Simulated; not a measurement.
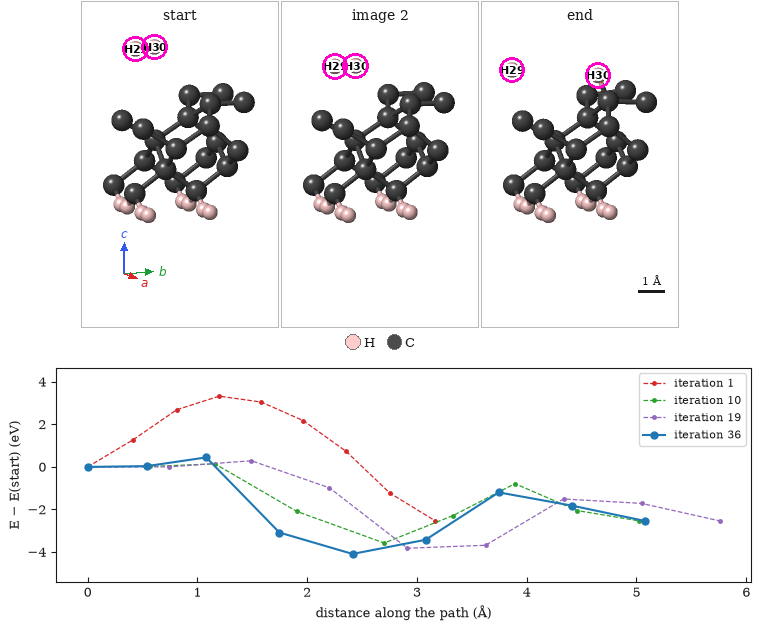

NEB run on H2 on C(100)-2x1, underside capped with H (30 atoms in the cell). Images are numbered from 0 (start) to 8 (end). The plot follows the band through its iterations. The picture is a ball-and-stick view of the simulation cell, with the vacuum cut short (origin moved), seen slightly off an axis. The atoms that move most are ringed. Bonds to atoms that aren't drawn are left out.

All numbers below come from an electronic-structure code, DFT LDA, scalar-relativistic, plane waves, PAW. Settings: plane-wave cutoff 420 eV; k-point mesh 2 × 2 × 1; Gaussian smearing 0.05 eV; 16 atoms held fixed; 7 movable images; climbing image; force threshold 0.05 eV/Å; iteration limit 36; spring constant 2.0 eV/Å²; starting path by image-dependent pair potential.

**How did the profile develop, and is the result final?**

The result isn't final. The band hadn't converged when the run stopped after 36 iterations. The barrier read from it is provisional, though the highest image hardly moved in the last two iterations. The first iteration put the highest image at 3.32 eV. Relative to the start the highest point is image 2 at +0.45 eV and the end lies at −2.54 eV, but the profile dips to −4.09 eV at image 4 on the way, so there may be more than one step; on an unconverged band the side maxima are provisional.

Limits of the set-up: the periodic images lie only 5.0 Å apart, so the values are limited by the cell's size.

The run took 26 min on 1 thread of Arm Neoverse V1 (shared host), peak memory 0.94 GiB.

PAW datasets: the set soft_1.
